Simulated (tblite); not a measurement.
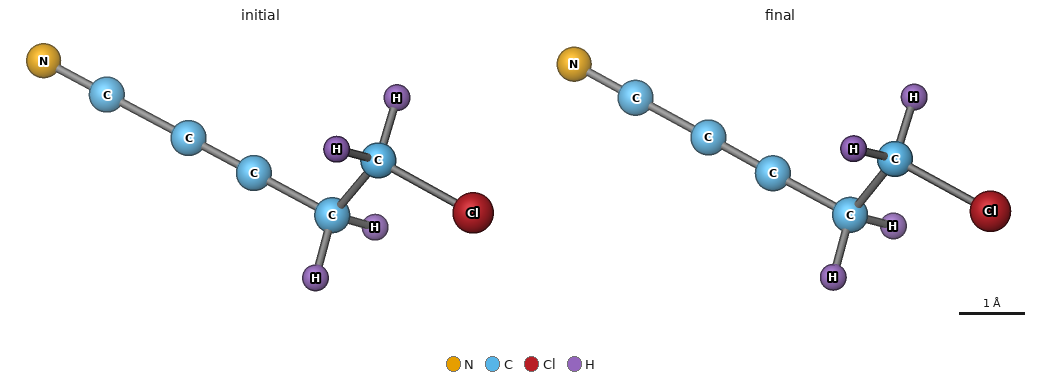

The structure of C5H4ClN before (left) and after (right) a relaxation, at one scale.

Style: ball-and-stick. Shown from a free direction.

Theory: GFN2-xTB geometry optimisation, gas phase (tblite). 

> Summarise the run.

The atom that moves furthest after the best rigid fit is the N atom (0.19 Å). Largest moves by element: N 0.19 Å, C 0.16 Å, H 0.06 Å, Cl 0.05 Å. Near-neighbour distances that change, for instance: C–C 1.528 → 1.363 Å, C–C 1.468 → 1.441 Å, C–N 1.175 → 1.149 Å, C–Cl 1.775 → 1.786 Å. Over 41 geometry steps the energy falls by 0.557 eV.

Cost: the GFN2-xTB geometry optimisation behind this (11 atoms in its input) took 0.21 s of wall time on one thread of Arm Neoverse V1, with a peak memory of 0.18 GiB. The host was shared with other jobs.
